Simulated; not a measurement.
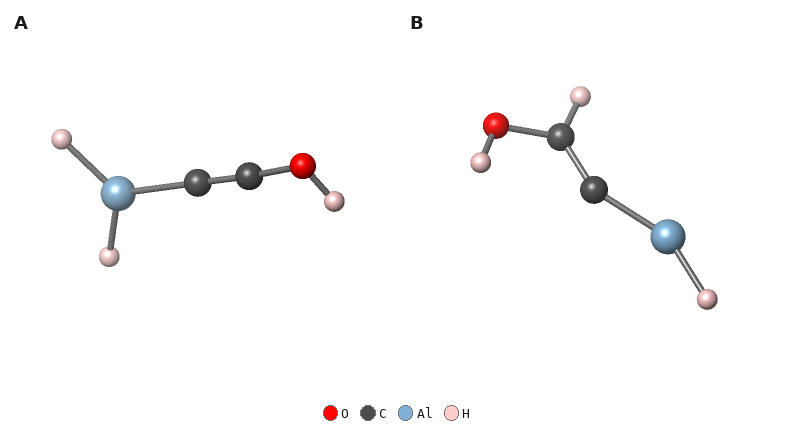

2 stationary structures of one formula. Geometries: PBE0-D4/def2-TZVP. Electronic energies: B3LYP-D4/def2-TZVPP, without zero-point energy. No frequency run is at hand to confirm each as a minimum. Each is one conformer, not always the lowest.

Which structure is the most stable?

A is lowest; B lies 84.8 kJ/mol above it (Cs).

Give E(B) − E(A) in kJ/mol at these levels too: B3LYP-D4/def2-TZVPP; PBE0-D4/def2-TZVP; PBE0-D4/def2-TZVPP; RHF-CCSD(T) (frozen core)/def2-TZVPP; r2SCAN-D4/def2-TZVPP; ωB97M-V/def2-TZVPP; PBE-D4/def2-TZVPP.

```json
{"level": "B3LYP-D4/def2-TZVPP", "E(B) − E(A) (kJ/mol)": "+84.8"}
{"level": "PBE0-D4/def2-TZVP", "E(B) − E(A) (kJ/mol)": "+80.2"}
{"level": "PBE0-D4/def2-TZVPP", "E(B) − E(A) (kJ/mol)": "+79.9"}
{"level": "RHF-CCSD(T) (frozen core)/def2-TZVPP", "E(B) − E(A) (kJ/mol)": "+90.6"}
{"level": "r2SCAN-D4/def2-TZVPP", "E(B) − E(A) (kJ/mol)": "+75.9"}
{"level": "ωB97M-V/def2-TZVPP", "E(B) − E(A) (kJ/mol)": "+98.1"}
{"level": "PBE-D4/def2-TZVPP", "E(B) − E(A) (kJ/mol)": "+60.5"}
```

Time and hardware: 14 timed runs behind this (inputs of 7 atoms) took 1.9 to 42 s of wall time each (median 4.2 s), on 2 threads of Arm Neoverse V1. For example: PBE-D4/def2-TZVPP (2 runs), 1.9 to 2 s each; PBE0-D4/def2-TZVP relaxation, 42 s. Each time covers all that its run computed. The hosts were shared with other jobs. The program was a development build.
